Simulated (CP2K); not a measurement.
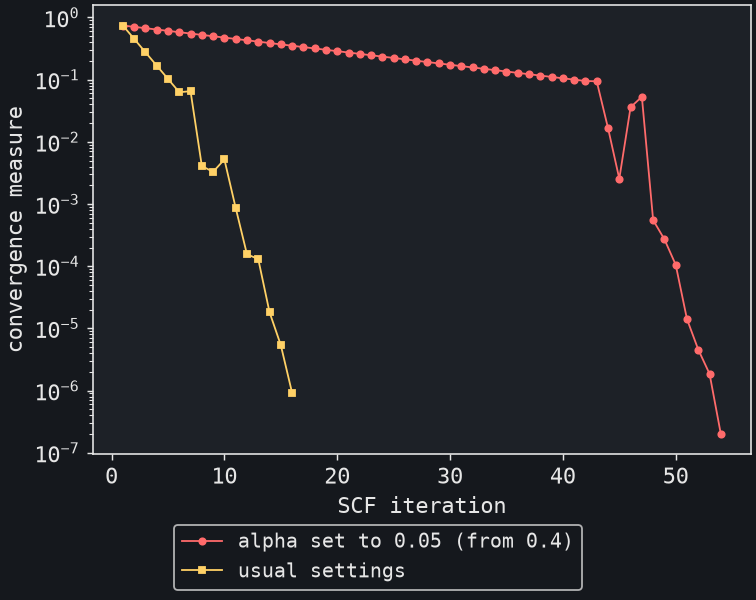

Two SCF runs that differ in one setting.
- system: C2H7BO (SMILES BCOC)
- method: RHF PM6 (CP2K)

Q: Which runs converged, and in how many iterations?

A: “usual settings” converged in 16 iterations. “alpha set to 0.05 (from 0.4)” converged in 54 iterations. CP2K mixes the density linearly, with weight alpha, until the error falls below EPS_DIIS, and only then turns to DIIS. That happens at step 7 with the usual settings and at step 43 in the changed run. Both end at the same energy within 1 meV.

Of two timed runs behind this (inputs of 11 atoms), the shorter needed 0.4 s of wall time and the longer 0.46 s, on one thread of Arm Neoverse N1. The hosts were shared with other jobs.
